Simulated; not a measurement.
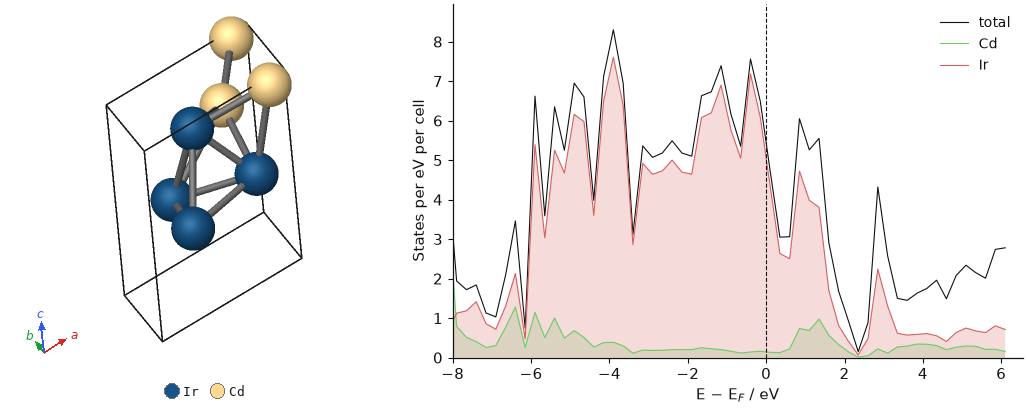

(Drawn from a calculation with the program.)

Density of states, beside the structure. Energies are counted from the Fermi level. The partial curves are projected on Löwdin-orthogonalised atomic shells; they sum to less than the total at higher energies, where shells without a projector contribute.

Input of the run:

```
crystal:
  lattice:
    - [-0.039967, 3.777237, 3.795487]
    - [3.722211, 0.019567, 3.735954]
    - [3.664658, 3.660151, 0.077119]
  atoms:
    - { symbol: Ir, position: [0.630252, 0.636056, 0.622818] }
    - { symbol: Ir, position: [0.157372, 0.575077, 0.637786] }
    - { symbol: Ir, position: [0.674692, 0.621432, 0.12705] }
    - { symbol: Ir, position: [0.584408, 0.159479, 0.659131] }
    - { symbol: Cd, position: [0.045134, 0.105121, 0.858535] }
    - { symbol: Cd, position: [0.25867, 0.272731, 0.215913] }
kpoints:
  mp_grid: { grid: [4, 4, 4], shift: [0.5, 0.0, 0.0] }
magnetization:
  spin_polarized: false
scf:
  occupations: { method: fermi_dirac, width: 0.018 }
  lower_state_search: "off"
  max_iter: 200
hamiltonian:
  pseudopotentials: { kind: paw }
  xc: pbesol
basis:
  ecutwfc: 420
  fft_grid_basis: typed
output:
  forces: true
  stress: true
  eigenvalues: true
  bader: true
  populations: true
  elf: true
  write_potential: true
  volumetric_format: npy
  dos:
    e_range: [-12, 8]
    de: 0.05
    projected: { site_lists: { Cd: [Cd], Ir: [Ir] } }
checkpoint:
  read: saved_state
```

> Metal or insulator, and how many states lie at the Fermi level?

It is a metal. The density of states at the Fermi level isn't well fixed here: it changes fast, and within 0.3 eV it runs from 3.4 to 7.1 per eV and cell.

> What carries the states at the Fermi level?

By projected weight, the states within 0.3 eV of the Fermi level are Ir almost alone.

The structure was built from a prototype or by substitution, so it need not be a known phase. The atoms aren't at rest in this cell (largest force 7.9 eV/Å), so the relaxed material can differ. The cell is at 11 GPa in this functional. Spin-orbit coupling is left out, which matters for Ir.

The run behind this (6 atoms in its input) took 43 s on 2 threads (processor not recorded). The program was a development build.
